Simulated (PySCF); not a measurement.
# CuF₆ (-3): ligand-field states

What do calculations give for the ligand-field states of CuF₆ (-3)?

Programs: PySCF 2.14.0, with routines of our own; each step states its level. All values are computed. Atoms count from 0.

## 1. The starting structure

7 atoms, charge -3, states of the metal's open shell are computed; geometry from: model geometry, bond lengths from ionic radii.

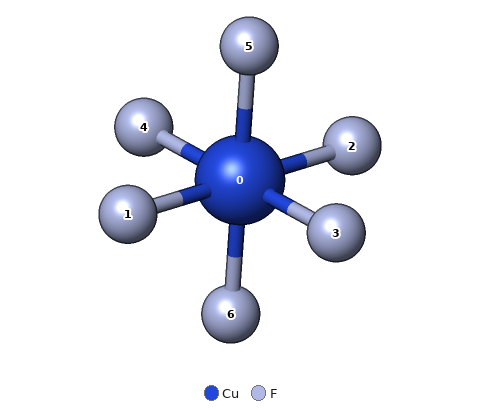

The starting geometry (copper blue, fluorine light blue); sticks join atoms by distance alone.

## 2. Ligand-field states: state-averaged CASSCF in water

What the job is given:

```
{"job": {"kind": "lf", "basis": {"metal": "x2c-TZVPall", "ligand": "x2c-SVPall"}, "nevpt": true, "solvent": "water"}, "charge": -3, "metal": "Cu", "open_shell": "d8"}
Cu     0.000000     0.000000     0.000000
F      0.000000     0.000000     1.840000
F      0.000000     0.000000    -1.840000
F      1.840000     0.000000     0.000000
F     -1.840000     0.000000     0.000000
F      0.000000     1.840000     0.000000
F     -0.000000    -1.840000     0.000000
```

Level: state-averaged CASSCF of the metal d shell, SC-NEVPT2 on the averaged canonical orbitals, state-interaction spin-orbit coupling.

Launch:

```sh
OMP_NUM_THREADS=1 python lf_run.py task.json out
```

The driver reads the jobs from task.json and runs them one after another.

The program printed:

```text
basis functions 132, electrons 86, active (8e, 5o)
stage 1: DIIS on the effective Fock matrix, level shift 0.30
cycle   1  E = -2244.2573651840  dE = -2.244e+03  max|g| = 4.195e+00
cycle   2  E = -2248.3814468881  dE = -4.124e+00  max|g| = 2.333e+00
cycle   3  E = -2249.5475618991  dE = -1.166e+00  max|g| = 1.474e+00
cycle   4  E = -2249.6663015797  dE = -1.187e-01  max|g| = 4.097e-01
cycle   5  E = -2249.7072801159  dE = -4.098e-02  max|g| = 3.106e-01
cycle   6  E = -2249.9324404792  dE = -2.252e-01  max|g| = 1.366e-01
cycle   7  E = -2249.8087099419  dE =  1.237e-01  max|g| = 1.859e-01
cycle   8  E = -2249.8989437318  dE = -9.023e-02  max|g| = 1.593e-01
cycle   9  E = -2250.0241350162  dE = -1.252e-01  max|g| = 1.356e-01
cycle  10  E = -2250.1145602027  dE = -9.043e-02  max|g| = 1.437e-01
cycle  11  E = -2249.9099877936  dE =  2.046e-01  max|g| = 1.897e-01
cycle  12  E = -2249.7812393336  dE =  1.287e-01  max|g| = 2.486e-01
cycle  13  E = -2249.7391613721  dE =  4.208e-02  max|g| = 2.668e-01
cycle  14  E = -2249.5803197102  dE =  1.588e-01  max|g| = 4.396e-01
cycle  15  E = -2249.4476273915  dE =  1.327e-01  max|g| = 4.818e-01
stage 2: quasi-Newton rotations from the point of smallest gradient
cycle  17  E = -2250.1227793268  dE = -9.864e-02  max|g| = 1.921e-01
cycle  19  E = -2250.1519857753  dE = -2.921e-02  max|g| = 1.010e-01
cycle  20  E = -2250.1598403646  dE = -7.855e-03  max|g| = 1.509e-02
cycle  21  E = -2250.1606067293  dE = -7.664e-04  max|g| = 5.122e-03
cycle  22  E = -2250.1606380421  dE = -3.131e-05  max|g| = 1.412e-03
cycle  23  E = -2250.1606395804  dE = -1.538e-06  max|g| = 6.277e-04
cycle  24  E = -2250.1606397593  dE = -1.789e-07  max|g| = 3.666e-04
cycle  25  E = -2250.1606397986  dE = -3.934e-08  max|g| = 1.344e-04
cycle  26  E = -2250.1606398049  dE = -6.333e-09  max|g| = 7.637e-05
cycle  27  E = -2250.1606398071  dE = -2.108e-09  max|g| = 2.704e-05
cycle  28  E = -2250.1606398073  dE = -2.206e-10  max|g| = 1.059e-05
cycle  29  E = -2250.1606398073  dE = -3.956e-11  max|g| = 5.995e-07
converged average energy = -2250.1606398073

 mult deg   label        CASSCF/cm-1   NEVPT2/cm-1
   3   1   3A2g                0.0           0.0
   1   2   1Eg             19023.1       16954.6
   3   3   3T2g            11242.3       17891.8
   3   3   3T1g            18927.5       28483.4
   1   1   1A1g            31544.9       30557.1
   1   3   1T2g            30113.0       34941.8
   1   3   1T1g            36965.1       41275.6
   3   3   3T1g            35133.0       42294.7
   1   2   1Eg             46362.1       56686.3
   1   3   1T2g            46978.0       57142.7
   1   1   1A1g            81670.5       82857.9

spin-orbit levels / cm-1
      0.00  x3  3A2g 1.00
  16301.79  x2  1Eg 0.67 3T2g 0.33
  17697.04  x3  3T2g 0.99
  18182.13  x3  3T2g 0.99
  18239.96  x2  3T2g 0.65 1Eg 0.32
  18418.83  x1  3T2g 1.00
  27225.88  x1  3T1g 0.93 1A1g 0.07
  28071.31  x3  3T1g 0.99
  29139.15  x3  3T1g 0.99
  29311.37  x2  3T1g 0.98
  30903.26  x1  1A1g 0.93 3T1g 0.07
  34861.36  x3  1T2g 0.96 3T1g 0.03
  41388.46  x3  1T1g 0.98
  42105.76  x2  3T1g 1.00
  42303.83  x3  3T1g 0.97 1T2g 0.03
  42744.33  x3  3T1g 0.98
  42964.47  x1  3T1g 1.00
  56834.55  x2  1Eg 1.00
  57277.58  x3  1T2g 1.00
  83055.18  x1  1A1g 1.00
```

It took 9.5 s on 1 thread of Arm Neoverse V1, shared host; peak memory 0.32 GiB.

From this job:

```
             quantity     value
spin-orbit constant ζ  846 cm⁻¹
```

Powder susceptibility:

```
T (K)  χT (cm³ K/mol)  μ(eff)
    2           1.164    3.05
    5           1.165    3.05
   10           1.165    3.05
   20           1.166    3.05
   30           1.167    3.05
   50           1.168    3.06
   75           1.171    3.06
  100           1.173    3.06
  150           1.177    3.07
  200           1.181    3.07
  250           1.186    3.08
  300           1.190    3.08
```

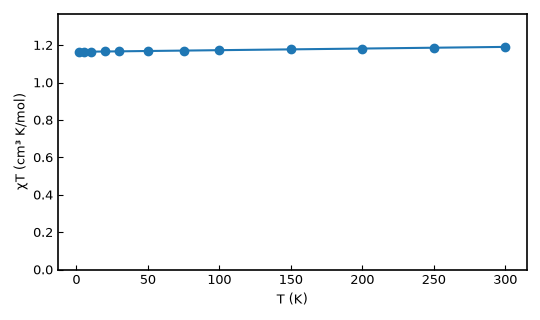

χT against temperature.

## 3. Ligand-field states: state-averaged CASSCF (axial bond length × 0.9) in water

What the job is given:

```
{"job": {"kind": "lf", "basis": {"metal": "x2c-TZVPall", "ligand": "x2c-SVPall"}, "nevpt": true, "solvent": "water", "reuse": true}, "charge": -3, "metal": "Cu", "open_shell": "d8"}
Cu     0.000000     0.000000     0.000000
F      0.000000     0.000000     1.656000
F      0.000000     0.000000    -1.656000
F      1.840000     0.000000     0.000000
F     -1.840000     0.000000     0.000000
F      0.000000     1.840000     0.000000
F     -0.000000    -1.840000     0.000000
```

Method: state-averaged CASSCF of the metal d shell, SC-NEVPT2 on the averaged canonical orbitals, state-interaction spin-orbit coupling.

The program printed:

```text
basis functions 132, electrons 86, active (8e, 5o)
start from the orbitals of the previous structure
stage 1: DIIS on the effective Fock matrix, level shift 0.30
cycle   1  E = -2247.9620642261  dE = -2.248e+03  max|g| = 3.962e+00
cycle   2  E = -2249.9697965402  dE = -2.008e+00  max|g| = 4.263e-01
cycle   3  E = -2250.0584228533  dE = -8.863e-02  max|g| = 2.392e-01
cycle   4  E = -2250.0670469585  dE = -8.624e-03  max|g| = 1.053e-01
cycle   5  E = -2249.9904759311  dE =  7.657e-02  max|g| = 1.564e-01
cycle   6  E = -2249.9183177280  dE =  7.216e-02  max|g| = 1.998e-01
cycle   7  E = -2249.8545544715  dE =  6.376e-02  max|g| = 2.449e-01
cycle   8  E = -2249.8434681810  dE =  1.109e-02  max|g| = 2.996e-01
cycle   9  E = -2249.8068390140  dE =  3.663e-02  max|g| = 3.495e-01
cycle  10  E = -2249.7439095843  dE =  6.293e-02  max|g| = 4.213e-01
cycle  11  E = -2249.7306664639  dE =  1.324e-02  max|g| = 4.396e-01
cycle  12  E = -2249.6990163113  dE =  3.165e-02  max|g| = 4.722e-01
cycle  13  E = -2249.6659392197  dE =  3.308e-02  max|g| = 5.163e-01
cycle  14  E = -2249.5953549179  dE =  7.058e-02  max|g| = 5.780e-01
cycle  15  E = -2249.7093166314  dE = -1.140e-01  max|g| = 4.105e-01
stage 2: quasi-Newton rotations from the point of smallest gradient
cycle  17  E = -2250.1018120655  dE = -3.477e-02  max|g| = 4.555e-02
cycle  18  E = -2250.1020045953  dE = -1.925e-04  max|g| = 5.959e-02
cycle  19  E = -2250.1039882040  dE = -1.984e-03  max|g| = 3.593e-03
cycle  20  E = -2250.1039978281  dE = -9.624e-06  max|g| = 1.047e-03
cycle  21  E = -2250.1039992591  dE = -1.431e-06  max|g| = 4.920e-04
cycle  22  E = -2250.1039994257  dE = -1.666e-07  max|g| = 2.202e-04
cycle  23  E = -2250.1039994420  dE = -1.629e-08  max|g| = 3.348e-05
cycle  24  E = -2250.1039994430  dE = -9.750e-10  max|g| = 1.919e-05
cycle  25  E = -2250.1039994431  dE = -9.777e-11  max|g| = 6.453e-06
converged average energy = -2250.1039994431

 mult deg   label        CASSCF/cm-1   NEVPT2/cm-1
   3   1   3B1g                0.0           0.0
   1   1   1A1g            15794.3       11633.2
   1   1   1B1g            18602.3       16468.4
   3   1   3B2g            10924.9       17202.3
   3   2   3Eg             13828.9       19737.5
   3   2   3Eg             22110.2       30353.8
   1   1   1B2g            29384.8       33624.1
   3   1   3A2g            24298.5       34812.4
   1   2   1Eg             31508.8       34840.6
   1   1   1A1g            35216.9       35521.3
   1   2   1Eg             38602.5       43325.2
   3   2   3Eg             38067.2       46367.4
   3   1   3A2g            41017.2       47868.7
   1   1   1A2g            44805.3       50687.6
   1   1   1B1g            49301.5       58805.8
   1   1   1B2g            49728.1       59182.1
   1   2   1Eg             52053.6       62378.6
   1   1   1A1g            52283.5       62934.3
   1   1   1A1g            85143.6       86637.0

spin-orbit levels / cm-1
      0.00  x2  3B1g 1.00
      4.44  x1  3B1g 1.00
  11530.85  x1  1A1g 0.98
  15927.62  x1  1B1g 0.68 3B2g 0.30
  17194.14  x2  3B2g 0.96 3Eg 0.03
  17584.45  x1  3B2g 0.63 1B1g 0.31 3Eg 0.05
  19601.62  x1  3Eg 0.99
  19749.52  x1  3Eg 0.93 3B2g 0.07
  19859.65  x2  3Eg 0.96
  20009.52  x1  3Eg 1.00
  20060.46  x1  3Eg 0.97
  29470.79  x1  3Eg 0.98
  29533.11  x1  3Eg 0.99
  30449.75  x2  3Eg 0.99
  31304.45  x1  3Eg 0.97
  31462.28  x1  3Eg 0.99
  33687.82  x1  1B2g 0.96
  34388.18  x2  1Eg 0.52 3A2g 0.47
  34437.97  x1  3A2g 0.67 1A1g 0.31
  35445.31  x2  3A2g 0.52 1Eg 0.47
  36187.95  x1  1A1g 0.68 3A2g 0.31
  43196.50  x2  1Eg 0.93 3Eg 0.06
  46238.80  x1  3Eg 1.00
  46323.18  x1  3Eg 0.99
  46602.21  x1  3Eg 0.92 3A2g 0.07
  46681.18  x2  3Eg 0.92 1Eg 0.06
  46716.21  x1  3Eg 1.00
  48060.41  x1  3A2g 0.92 3Eg 0.07
  48068.78  x2  3A2g 0.97
  50820.77  x1  1A2g 1.00
```

Run time: 7 s. Hardware: 1 thread of Arm Neoverse V1, shared host; peak memory 0.33 GiB.

Key values:

```
             quantity     value
spin-orbit constant ζ  840 cm⁻¹
```

Powder susceptibility:

```
T (K)  χT (cm³ K/mol)  μ(eff)
    2           0.908    2.69
   20           1.144    3.02
  100           1.155    3.04
  300           1.171    3.06
```

## 4. Ligand-field states: state-averaged CASSCF (axial bond length × 0.95) in water

The job, as its differences from that of step 3:

```diff
@@ -2,4 +2,4 @@
 Cu     0.000000     0.000000     0.000000
-F      0.000000     0.000000     1.656000
-F      0.000000     0.000000    -1.656000
+F      0.000000     0.000000     1.748000
+F      0.000000     0.000000    -1.748000
 F      1.840000     0.000000     0.000000
```

Level: state-averaged CASSCF of the metal d shell, SC-NEVPT2 on the averaged canonical orbitals, state-interaction spin-orbit coupling.

The program printed:

```text
basis functions 132, electrons 86, active (8e, 5o)
start from the orbitals of the previous structure
stage 1: DIIS on the effective Fock matrix, level shift 0.30
cycle   1  E = -2249.3607921089  dE = -2.249e+03  max|g| = 2.931e+00
cycle   2  E = -2250.1090238602  dE = -7.482e-01  max|g| = 1.930e-01
cycle   3  E = -2250.0122889176  dE =  9.673e-02  max|g| = 1.683e-01
cycle   4  E = -2249.9377275701  dE =  7.456e-02  max|g| = 1.497e-01
cycle   5  E = -2250.0555045252  dE = -1.178e-01  max|g| = 1.196e-01
cycle   6  E = -2250.1095607176  dE = -5.406e-02  max|g| = 9.658e-02
cycle   7  E = -2250.1199570985  dE = -1.040e-02  max|g| = 8.280e-02
cycle   8  E = -2250.1306558039  dE = -1.070e-02  max|g| = 1.060e-01
cycle   9  E = -2250.1096187947  dE =  2.104e-02  max|g| = 7.771e-02
cycle  10  E = -2250.1367194742  dE = -2.710e-02  max|g| = 8.621e-02
cycle  11  E = -2250.1162702631  dE =  2.045e-02  max|g| = 5.998e-02
cycle  12  E = -2250.0666684844  dE =  4.960e-02  max|g| = 1.186e-01
cycle  13  E = -2249.9083282848  dE =  1.583e-01  max|g| = 3.063e-01
cycle  14  E = -2249.6786564949  dE =  2.297e-01  max|g| = 5.188e-01
cycle  15  E = -2249.5070709613  dE =  1.716e-01  max|g| = 7.661e-01
stage 2: quasi-Newton rotations from the point of smallest gradient
cycle  17  E = -2250.1404054259  dE = -2.414e-02  max|g| = 4.558e-02
cycle  18  E = -2250.1409699714  dE = -5.645e-04  max|g| = 4.201e-02
cycle  19  E = -2250.1420463863  dE = -1.076e-03  max|g| = 4.907e-03
cycle  20  E = -2250.1420660237  dE = -1.964e-05  max|g| = 2.733e-03
cycle  21  E = -2250.1420745196  dE = -8.496e-06  max|g| = 4.717e-04
cycle  22  E = -2250.1420747439  dE = -2.244e-07  max|g| = 1.156e-04
cycle  23  E = -2250.1420747650  dE = -2.103e-08  max|g| = 2.426e-05
cycle  24  E = -2250.1420747655  dE = -5.339e-10  max|g| = 7.052e-06
converged average energy = -2250.1420747655

 mult deg   label        CASSCF/cm-1   NEVPT2/cm-1
   3   1   3B1g                0.0           0.0
   1   1   1A1g            18330.7       15587.4
   1   1   1B1g            18858.5       16761.7
   3   1   3B2g            11077.8       17534.1
   3   2   3Eg             12771.8       19395.6
   3   2   3Eg             20232.8       29135.5
   3   1   3A2g            21448.7       31660.0
   1   1   1A1g            32566.1       31891.3
   1   1   1B2g            29796.4       34327.3
   1   2   1Eg             31457.5       36035.3
   1   2   1Eg             37111.2       41371.1
   3   2   3Eg             36333.6       44075.0
   3   1   3A2g            37753.7       44829.0
   1   1   1A2g            40494.3       45612.0
   1   1   1B1g            47791.8       57923.9
   1   1   1B2g            48306.0       58332.4
   1   1   1A1g            49017.1       59656.0
   1   2   1Eg             49303.0       59665.7
   1   1   1A1g            83249.9       84688.1

spin-orbit levels / cm-1
      0.00  x2  3B1g 1.00
      2.76  x1  3B1g 1.00
  15343.19  x1  1A1g 0.93 3Eg 0.06
  16191.62  x1  1B1g 0.69 3B2g 0.28
  17530.39  x2  3B2g 0.96 3Eg 0.03
  17947.63  x1  3B2g 0.66 1B1g 0.30
  19417.17  x1  3Eg 0.99
  19470.04  x1  3Eg 0.99
  19497.45  x2  3Eg 0.96 3B2g 0.03
  19576.18  x1  3Eg 0.92 1A1g 0.06
  19581.84  x1  3Eg 0.94 3B2g 0.05
  28278.96  x1  3Eg 0.91 3A2g 0.05 1A1g 0.04
  28532.49  x1  3Eg 0.99
  29192.83  x2  3Eg 0.97
  29952.22  x1  3Eg 0.99
  30112.18  x1  3Eg 0.98
  31432.20  x1  3A2g 0.49 1A1g 0.41 3Eg 0.09
  31813.50  x2  3A2g 0.96
  32657.55  x1  1A1g 0.55 3A2g 0.45
  34316.72  x1  1B2g 0.97
  36011.64  x2  1Eg 0.97
  41422.25  x2  1Eg 0.97
  43913.12  x1  3Eg 1.00
  44045.43  x1  3Eg 0.98
  44224.05  x1  3Eg 0.76 3A2g 0.23
  44292.48  x2  3Eg 0.89 3A2g 0.06
  44437.85  x1  3Eg 0.97
  45071.88  x2  3A2g 0.93 3Eg 0.07
  45130.59  x1  3A2g 0.76 3Eg 0.23
  45772.17  x1  1A2g 0.97
```

Wall time 7 s (1 thread of Arm Neoverse V1, shared host); peak memory 0.32 GiB.

In short:

```
             quantity     value
spin-orbit constant ζ  844 cm⁻¹
```

Powder susceptibility:

```
T (K)  χT (cm³ K/mol)  μ(eff)
    2           1.013    2.85
   20           1.154    3.04
  100           1.162    3.05
  300           1.179    3.07
```

## 5. Ligand-field states: state-averaged CASSCF (axial bond length × 1.05) in water

The job, as its differences from that of step 4:

```diff
@@ -2,4 +2,4 @@
 Cu     0.000000     0.000000     0.000000
-F      0.000000     0.000000     1.748000
-F      0.000000     0.000000    -1.748000
+F      0.000000     0.000000     1.932000
+F      0.000000     0.000000    -1.932000
 F      1.840000     0.000000     0.000000
```

With the program's defaults for keys left out, this is: state-averaged CASSCF of the metal d shell, SC-NEVPT2 on the averaged canonical orbitals, state-interaction spin-orbit coupling.

The program printed:

```text
basis functions 132, electrons 86, active (8e, 5o)
start from the orbitals of the previous structure
stage 1: DIIS on the effective Fock matrix, level shift 0.30
cycle   1  E = -2248.9160664931  dE = -2.249e+03  max|g| = 3.523e+00
cycle   2  E = -2250.0762403327  dE = -1.160e+00  max|g| = 3.400e-01
cycle   3  E = -2250.0696621032  dE =  6.578e-03  max|g| = 1.288e-01
cycle   4  E = -2250.1416642237  dE = -7.200e-02  max|g| = 1.775e-01
cycle   5  E = -2250.1227058394  dE =  1.896e-02  max|g| = 1.079e-01
cycle   6  E = -2250.1429255046  dE = -2.022e-02  max|g| = 9.515e-02
cycle   7  E = -2250.1480312924  dE = -5.106e-03  max|g| = 4.925e-02
cycle   8  E = -2250.0744046743  dE =  7.363e-02  max|g| = 1.186e-01
cycle   9  E = -2249.9704519561  dE =  1.040e-01  max|g| = 2.333e-01
cycle  10  E = -2249.8157262780  dE =  1.547e-01  max|g| = 4.280e-01
cycle  11  E = -2249.6415313866  dE =  1.742e-01  max|g| = 5.845e-01
cycle  12  E = -2249.5675305842  dE =  7.400e-02  max|g| = 5.311e-01
cycle  13  E = -2249.4756876136  dE =  9.184e-02  max|g| = 6.412e-01
cycle  14  E = -2249.3693653042  dE =  1.063e-01  max|g| = 7.629e-01
cycle  15  E = -2249.2872418346  dE =  8.212e-02  max|g| = 8.571e-01
stage 2: quasi-Newton rotations from the point of smallest gradient
cycle  17  E = -2250.1668975129  dE = -1.887e-02  max|g| = 2.014e-02
cycle  18  E = -2250.1676555376  dE = -7.580e-04  max|g| = 1.398e-02
cycle  19  E = -2250.1678036730  dE = -1.481e-04  max|g| = 5.735e-03
cycle  20  E = -2250.1678212691  dE = -1.760e-05  max|g| = 1.118e-03
cycle  21  E = -2250.1678234136  dE = -2.144e-06  max|g| = 3.834e-04
cycle  22  E = -2250.1678235609  dE = -1.474e-07  max|g| = 1.001e-04
cycle  23  E = -2250.1678235826  dE = -2.169e-08  max|g| = 2.025e-05
cycle  24  E = -2250.1678235833  dE = -6.621e-10  max|g| = 6.626e-06
converged average energy = -2250.1678235833

 mult deg   label        CASSCF/cm-1   NEVPT2/cm-1
   3   1   3B1g                0.0           0.0
   1   1   1A1g            18298.7       15863.2
   3   2   3Eg              9663.5       15971.4
   1   1   1B1g            19121.3       17068.8
   3   1   3B2g            11424.5       18282.8
   3   1   3A2g            16785.1       25527.8
   3   2   3Eg             17947.0       27995.2
   1   1   1A1g            31785.4       31471.2
   1   2   1Eg             28409.2       32860.2
   1   1   1B2g            30368.9       35495.1
   1   1   1A2g            34058.5       37552.8
   3   1   3A2g            33034.0       40170.3
   3   2   3Eg             34370.6       41065.3
   1   2   1Eg             37337.9       42053.5
   1   1   1A1g            44288.8       54123.2
   1   2   1Eg             45089.7       54914.1
   1   1   1B1g            45125.4       55384.0
   1   1   1B2g            45852.6       55904.0
   1   1   1A1g            80387.9       81207.9

spin-orbit levels / cm-1
      0.00  x1  3B1g 0.99
      3.47  x2  3B1g 0.99
  14856.63  x1  3Eg 0.58 1A1g 0.41
  15641.44  x1  3Eg 0.99
  15812.75  x1  3Eg 0.61 1B1g 0.32 3B2g 0.07
  16022.74  x2  3Eg 0.99
  16429.70  x1  3Eg 0.99
  16532.46  x1  1A1g 0.57 3Eg 0.40
  17284.19  x1  1B1g 0.49 3Eg 0.38 3B2g 0.13
  18338.45  x2  3B2g 0.98
  18606.96  x1  3B2g 0.79 1B1g 0.19
  25319.75  x1  3A2g 0.81 3Eg 0.17
  25521.96  x2  3A2g 0.94 3Eg 0.05
  27707.00  x1  3Eg 0.99
  27986.22  x1  3Eg 0.78 3A2g 0.17 1A1g 0.04
  28252.63  x2  3Eg 0.93 3A2g 0.05
  28536.70  x1  3Eg 0.99
  28720.47  x1  3Eg 0.97
  31762.06  x1  1A1g 0.95 3Eg 0.04
  32833.64  x2  1Eg 0.96
  35336.98  x1  1B2g 0.94 3Eg 0.06
  37699.73  x1  1A2g 0.99
  40144.09  x1  3A2g 0.90 3Eg 0.09
  40287.82  x2  3A2g 0.90 3Eg 0.05
  40860.11  x1  3Eg 1.00
  41141.93  x1  3Eg 0.94 1B2g 0.06
  41328.64  x2  3Eg 0.93 3A2g 0.06
  41525.01  x1  3Eg 1.00
  41614.19  x1  3Eg 0.90 3A2g 0.09
  42243.35  x2  1Eg 0.97
```

It took 6.8 s on 1 thread of Arm Neoverse V1, shared host; peak memory 0.33 GiB.

From this job:

```
             quantity     value
spin-orbit constant ζ  847 cm⁻¹
```

Powder susceptibility:

```
T (K)  χT (cm³ K/mol)  μ(eff)
    2           0.831    2.58
   20           1.175    3.06
  100           1.186    3.08
  300           1.205    3.10
```

[end of part 1 of 2]
